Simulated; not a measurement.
Geometry relaxation, with input and output: C2H9NSi2 (part 2 of 2)

Continued. System: C2H9NSi2. Method: RKS PBE0-D4/STO-3G. It belongs to a series of runs on one base structure; here: end point B relaxed.

Geometry of the input (Å):
```
C  -1.5425  -0.8281  1.3879
N  -1.6744  -0.7359  0.0914
Si -0.3870  -0.0026  -0.8048
C  -0.1298  1.7500  -0.1994
Si 1.6916  -1.0880  -0.5735
H  -0.7487  -0.3822  1.9779
H  -2.3903  -1.2392  1.9494
H  -0.7037  0.0190  -2.2303
H  -1.1529  2.2867  -0.2477
H  0.1010  1.7886  0.8785
H  0.5280  2.2941  -0.7579
H  1.5682  -2.5138  -1.1075
H  2.0245  -1.1600  0.8555
H  2.7248  -0.4002  -1.3419
```

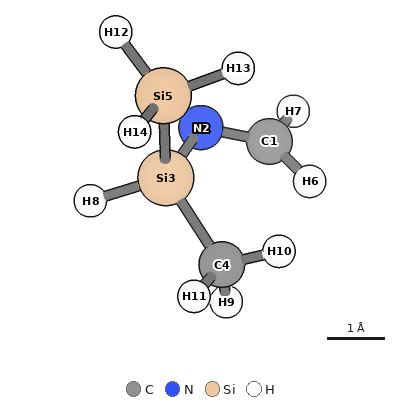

**Figure 1.** The geometry at step 17 of the log (ball-and-stick view, seen at a tilt; atoms are numbered from 1 in the order of the input).

Trajectory as extended XYZ, continued
```
14
Properties=species:S:1:pos:R:3:forces:R:3 step=8 energy=-19227.99621
C    -1.5561   -0.8296    1.3814   -0.0053   0.0151   0.0017
N    -1.6572   -0.8294    0.0905    0.0270  -0.0214  -0.0249
Si   -0.3098    0.0166   -0.8064   -0.0037  -0.0111   0.0113
C    -0.1729    1.7851   -0.2027   -0.0004  -0.0039  -0.0083
Si    1.6306   -1.1032   -0.5741   -0.0032   0.0008  -0.0018
H    -0.7482   -0.3771    1.9954   -0.0104  -0.0030  -0.0040
H    -2.3422   -1.3245    1.9810   -0.0021   0.0025   0.0217
H    -0.7241    0.0328   -2.1911   -0.0080   0.0149  -0.0050
H    -1.1253    2.3114   -0.3159   -0.0052   0.0019   0.0011
H     0.1104    1.8292    0.8531    0.0026   0.0043   0.0039
H     0.5814    2.3347   -0.7744    0.0068  -0.0018   0.0032
H     1.5313   -2.4395   -1.1090   -0.0031   0.0015   0.0004
H     1.9969   -1.2009    0.8185    0.0025  -0.0007  -0.0009
H     2.6940   -0.4172   -1.2687    0.0025   0.0008   0.0015
14
Properties=species:S:1:pos:R:3:forces:R:3 step=10 energy=-19228.00133
C    -1.6149   -0.7671    1.3869    0.1409  -0.1756  -0.1143
N    -1.5880   -0.9354    0.0996   -0.1022   0.0471   0.3771
Si   -0.2963   -0.0159   -0.7916    0.0601   0.0505  -0.1118
C    -0.1606    1.7473   -0.1714   -0.0219  -0.0061   0.0289
Si    1.6641   -1.1098   -0.6156    0.0070   0.0045  -0.0255
H    -0.9270   -0.1450    2.0044   -0.1404   0.0033  -0.1133
H    -2.3649   -1.3188    1.9874    0.0082   0.0784  -0.0568
H    -0.7481    0.0245   -2.1657    0.0331  -0.0038   0.0218
H    -1.1125    2.2764   -0.2788    0.0091   0.0018  -0.0189
H     0.1235    1.7881    0.8843    0.0260  -0.0015  -0.0054
H     0.5951    2.2960   -0.7427   -0.0142   0.0090   0.0162
H     1.5815   -2.4357   -1.1782   -0.0019   0.0032  -0.0072
H     2.0544   -1.2310    0.7684   -0.0021   0.0042   0.0065
H     2.7025   -0.3851   -1.3095   -0.0019  -0.0149   0.0028
14
Properties=species:S:1:pos:R:3:forces:R:3 step=12 energy=-19228.00778
C    -1.6265   -0.7620    1.3907    0.0341   0.0001  -0.0317
N    -1.5677   -0.9619    0.1122    0.0332   0.0206   0.0491
Si   -0.2883   -0.0217   -0.7868   -0.0128  -0.0054  -0.0032
C    -0.1586    1.7405   -0.1605   -0.0033  -0.0134   0.0089
Si    1.6751   -1.1127   -0.6289    0.0043   0.0017   0.0027
H    -0.9946   -0.0769    1.9964   -0.0482  -0.0094  -0.0303
H    -2.3728   -1.3183    1.9883   -0.0020   0.0115  -0.0006
H    -0.7420    0.0206   -2.1594   -0.0042  -0.0024   0.0110
H    -1.1138    2.2648   -0.2593   -0.0031  -0.0014  -0.0009
H     0.1374    1.7808    0.8919    0.0095  -0.0022  -0.0002
H     0.5877    2.2963   -0.7368   -0.0025   0.0027   0.0045
H     1.5890   -2.4372   -1.1942   -0.0045   0.0015  -0.0054
H     2.0747   -1.2361    0.7525    0.0012   0.0003  -0.0021
H     2.7093   -0.3878   -1.3283   -0.0016  -0.0042  -0.0019
14
Properties=species:S:1:pos:R:3:forces:R:3 step=13 energy=-19228.01174
C    -1.6462   -0.7452    1.3878    0.0197   0.0131  -0.0527
N    -1.5372   -0.9936    0.1210    0.0249   0.0560   0.0622
Si   -0.2774   -0.0301   -0.7810   -0.0129  -0.0345   0.0292
C    -0.1553    1.7298   -0.1464    0.0030  -0.0099   0.0089
Si    1.6899   -1.1162   -0.6415    0.0054   0.0101  -0.0055
H    -1.0656   -0.0078    1.9836   -0.0516  -0.0152  -0.0393
H    -2.3903   -1.3065    1.9834    0.0139  -0.0079   0.0054
H    -0.7447    0.0163   -2.1485   -0.0037  -0.0029   0.0017
H    -1.1197    2.2419   -0.2201    0.0063  -0.0036   0.0103
H     0.1674    1.7694    0.8985   -0.0041  -0.0024  -0.0112
H     0.5690    2.2985   -0.7379   -0.0013   0.0000   0.0002
H     1.6006   -2.4401   -1.2078   -0.0036   0.0016  -0.0023
H     2.1020   -1.2391    0.7363    0.0010  -0.0013  -0.0048
H     2.7161   -0.3889   -1.3499    0.0029  -0.0032  -0.0022
14
Properties=species:S:1:pos:R:3:forces:R:3 step=15 energy=-19228.01683
C    -1.6818   -0.7143    1.3821   -0.0516   0.1102  -0.1501
N    -1.4816   -1.0476    0.1434    0.0316   0.1522   0.2800
Si   -0.2581   -0.0472   -0.7659   -0.0026  -0.0701   0.0404
C    -0.1469    1.7092   -0.1193    0.0107   0.0300   0.0078
Si    1.7169   -1.1228   -0.6637    0.0203   0.0331  -0.0255
H    -1.2127    0.1272    1.9470   -0.0868  -0.2030  -0.1595
H    -2.4201   -1.2878    1.9749    0.0813  -0.0068   0.0214
H    -0.7486    0.0018   -2.1252   -0.0025   0.0022  -0.0015
H    -1.1256    2.2006   -0.1447    0.0467  -0.0191   0.0133
H     0.2233    1.7478    0.9105   -0.0174   0.0011  -0.0438
H     0.5375    2.2992   -0.7387   -0.0285  -0.0246   0.0241
H     1.6244   -2.4444   -1.2348   -0.0055   0.0035  -0.0012
H     2.1609   -1.2488    0.7041   -0.0074   0.0044  -0.0096
H     2.7211   -0.3844   -1.3921    0.0116  -0.0131   0.0040
14
Properties=species:S:1:pos:R:3:forces:R:3 step=17 energy=-19228.02721
C    -1.7508   -0.6806    1.3701   -0.0457   0.0665   0.2494
N    -1.4236   -1.0910    0.1910    0.0633  -0.0589  -0.1824
Si   -0.2396   -0.0695   -0.7347    0.0270   0.0146  -0.0375
C    -0.1243    1.6893   -0.0946    0.0031   0.0398  -0.0119
Si    1.7499   -1.1209   -0.6887    0.0005  -0.0006  -0.0036
H    -1.4018    0.2396    1.8854   -0.0200  -0.0109  -0.0403
H    -2.4536   -1.2842    1.9740   -0.0203   0.0020   0.0083
H    -0.7649   -0.0245   -2.0817    0.0027   0.0045   0.0017
H    -1.1116    2.1605   -0.0484    0.0276  -0.0122   0.0029
H     0.3198    1.7407    0.9045   -0.0093  -0.0080  -0.0243
H     0.4986    2.2919   -0.7654   -0.0278  -0.0325   0.0418
H     1.6531   -2.4370   -1.2715    0.0065  -0.0019   0.0020
H     2.2230   -1.2562    0.6682    0.0018  -0.0015  -0.0092
H     2.7345   -0.3694   -1.4306   -0.0093  -0.0008   0.0031
14
Properties=species:S:1:pos:R:3:forces:R:3 step=19 energy=-19228.02848 accepted=F
C    -1.7944   -0.6559    1.3733    0.0527   0.1451  -0.2522
N    -1.3649   -1.1295    0.2442   -0.1138   0.0555   0.3222
Si   -0.2218   -0.0895   -0.7092    0.0572   0.0313  -0.0396
C    -0.1088    1.6703   -0.0716    0.0106   0.0539   0.0075
Si    1.7788   -1.1212   -0.7179   -0.0162   0.0056   0.0223
H    -1.5650    0.3420    1.8164   -0.0089  -0.2257  -0.0730
H    -2.4915   -1.2632    1.9808    0.0372  -0.0078   0.0169
H    -0.7803   -0.0512   -2.0436   -0.0079   0.0003   0.0129
H    -1.1000    2.1308    0.0023    0.0489  -0.0080  -0.0045
H     0.3623    1.7249    0.9158   -0.0275  -0.0082  -0.0544
H     0.4897    2.2801   -0.7585   -0.0409  -0.0403   0.0513
H     1.6845   -2.4324   -1.3122    0.0033   0.0015  -0.0002
H     2.2789   -1.2650    0.6282    0.0137  -0.0059  -0.0078
H     2.7413   -0.3519   -1.4702   -0.0085   0.0027  -0.0013
14
Properties=species:S:1:pos:R:3:forces:R:3 step=21 energy=-19228.03024
C    -1.7792   -0.6551    1.3682    0.0607   0.0084  -0.0003
N    -1.3838   -1.1194    0.2270   -0.0410  -0.0041   0.0278
Si   -0.2282   -0.0851   -0.7222    0.0053   0.0038   0.0197
C    -0.1196    1.6718   -0.0768   -0.0024  -0.0037   0.0042
Si    1.7693   -1.1217   -0.7085    0.0063   0.0026  -0.0218
H    -1.4963    0.3141    1.8293   -0.0295  -0.0025  -0.0027
H    -2.4695   -1.2566    1.9886   -0.0123  -0.0076  -0.0185
H    -0.7791   -0.0425   -2.0591    0.0055  -0.0064  -0.0017
H    -1.1068    2.1423   -0.0364    0.0037   0.0028  -0.0017
H     0.3145    1.7161    0.9263    0.0046   0.0033  -0.0028
H     0.5093    2.2777   -0.7363    0.0031  -0.0006  -0.0019
H     1.6769   -2.4336   -1.3016    0.0015   0.0004  -0.0003
H     2.2671   -1.2654    0.6384   -0.0066   0.0058  -0.0006
H     2.7342   -0.3542   -1.4593    0.0013  -0.0022   0.0006
14
Properties=species:S:1:pos:R:3:forces:R:3 step=22 energy=-19228.03093
C    -1.7921   -0.6529    1.3707    0.0013  -0.0033  -0.0007
N    -1.3769   -1.1257    0.2405    0.0190  -0.0100   0.0039
Si   -0.2254   -0.0896   -0.7123   -0.0114   0.0031  -0.0052
C    -0.1131    1.6690   -0.0722   -0.0007  -0.0018   0.0015
Si    1.7753   -1.1200   -0.7162   -0.0024  -0.0017   0.0018
H    -1.5388    0.3295    1.8202    0.0024   0.0042   0.0041
H    -2.4791   -1.2601    1.9892   -0.0123   0.0044  -0.0055
H    -0.7812   -0.0495   -2.0476    0.0009  -0.0013   0.0049
H    -1.0983    2.1438   -0.0361    0.0028   0.0039  -0.0024
H     0.3199    1.7171    0.9312    0.0030  -0.0044  -0.0002
H     0.5198    2.2685   -0.7340   -0.0023   0.0047   0.0001
H     1.6834   -2.4328   -1.3072    0.0001   0.0007   0.0000
H     2.2841   -1.2595    0.6270    0.0008   0.0010  -0.0018
H     2.7311   -0.3494   -1.4755   -0.0011   0.0005  -0.0006
14
Properties=species:S:1:pos:R:3:forces:R:3 step=24 energy=-19228.03115
C    -1.8089   -0.6465    1.3698    0.0447  -0.0142  -0.0387
N    -1.3623   -1.1360    0.2579   -0.0196   0.0330   0.0534
Si   -0.2210   -0.0958   -0.7029    0.0010   0.0005  -0.0011
C    -0.1070    1.6637   -0.0655   -0.0008   0.0039  -0.0027
Si    1.7838   -1.1181   -0.7246   -0.0055  -0.0027   0.0061
H    -1.5814    0.3498    1.8049   -0.0116  -0.0325  -0.0217
H    -2.4962   -1.2551    1.9870   -0.0047   0.0134  -0.0015
H    -0.7874   -0.0584   -2.0339   -0.0002  -0.0008   0.0072
H    -1.0914    2.1399   -0.0280    0.0015   0.0029   0.0001
H     0.3288    1.7133    0.9367   -0.0003  -0.0063  -0.0003
H     0.5248    2.2617   -0.7298   -0.0035   0.0019   0.0011
H     1.6914   -2.4319   -1.3133    0.0008   0.0003   0.0009
H     2.3065   -1.2535    0.6136    0.0015  -0.0006  -0.0024
H     2.7292   -0.3447   -1.4942   -0.0032   0.0011  -0.0003
14
Properties=species:S:1:pos:R:3:forces:R:3 step=26 energy=-19228.03127
C    -1.8072   -0.6470    1.3682   -0.0008   0.0008   0.0020
N    -1.3614   -1.1358    0.2568   -0.0001  -0.0024  -0.0028
Si   -0.2207   -0.0952   -0.7035    0.0010   0.0007   0.0014
C    -0.1074    1.6638   -0.0646   -0.0004   0.0003   0.0002
Si    1.7833   -1.1184   -0.7239    0.0014   0.0000  -0.0001
H    -1.5804    0.3490    1.8016    0.0003   0.0016  -0.0005
H    -2.4966   -1.2530    1.9854   -0.0008  -0.0008   0.0000
H    -0.7872   -0.0580   -2.0342   -0.0012  -0.0002  -0.0001
H    -1.0921    2.1391   -0.0239    0.0002   0.0001   0.0000
H     0.3305    1.7112    0.9367    0.0004  -0.0001   0.0003
H     0.5222    2.2639   -0.7290    0.0000   0.0001   0.0000
H     1.6903   -2.4337   -1.3091   -0.0001   0.0000   0.0005
H     2.3080   -1.2505    0.6139    0.0001   0.0001  -0.0004
H     2.7274   -0.3468   -1.4967    0.0000  -0.0004  -0.0005
```

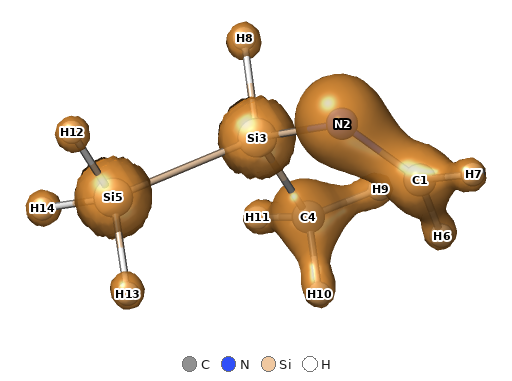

**Figure 2.** Isosurface of the electron density at 1.5 e/Å³ (orange), seen from the side. At this value the surface falls into eight separate pieces. It is pinched off along the Si–N (1.82 Å), C–Si (1.87 Å) and Si–Si (2.25 Å) contacts. On the grid the lowest density along these lines, outside the cores, is 2.2 e/Å³ (C–N, 1.29 Å), 0.71 e/Å³ (Si–N, 1.82 Å), 0.73 e/Å³ (C–Si, 1.87 Å) and 0.63 e/Å³ (Si–Si, 2.25 Å).

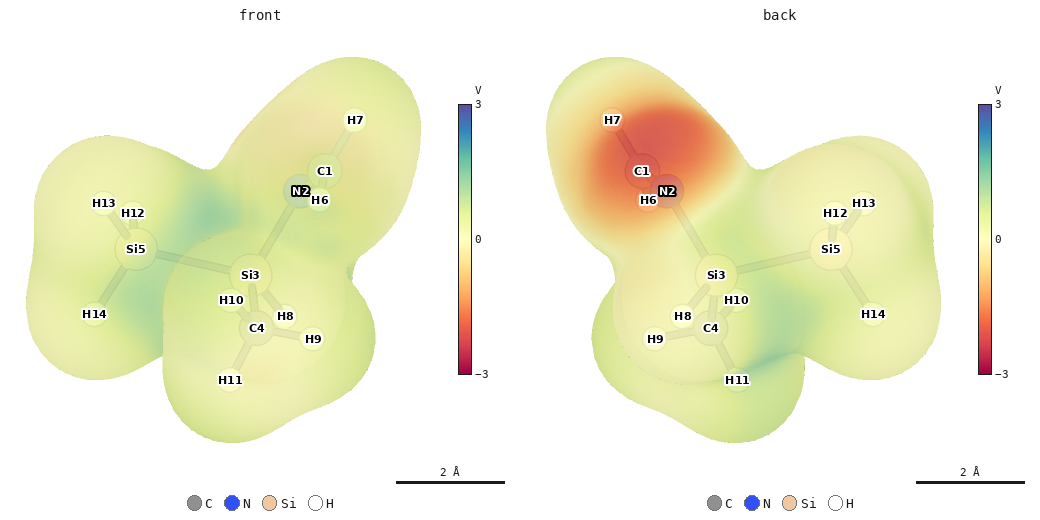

**Figure 3.** The electrostatic potential painted on the density surface at 0.002 e/bohr³, seen at a tilt and from behind; red is negative and blue positive. A positive charge is drawn to the negative regions and a negative charge to the positive ones.

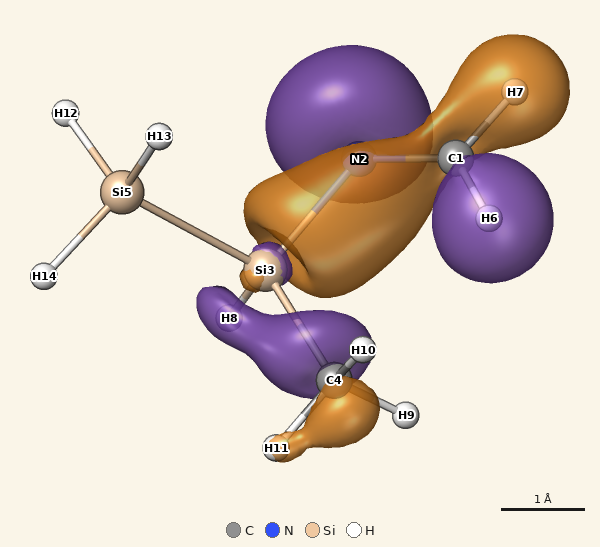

**Figure 4.** One frontier orbital at ±0.1 Å⁻³ᐟ² (orange and purple are the two phases), seen at a tilt. The HOMO, at −4.20 eV.

Summary

```csv
quantity,value
outcome,converged
total energy,−19228.0313 eV
mean-field energy,−19227.7478 eV
largest force (length of the vector) at the end,0.004 eV/Å
wall time,48 s
peak memory,0.15 GiB
```

Hardware: one thread of Intel Xeon 6975P-C (Granite Rapids). The host was shared with other jobs. The program was a development build.
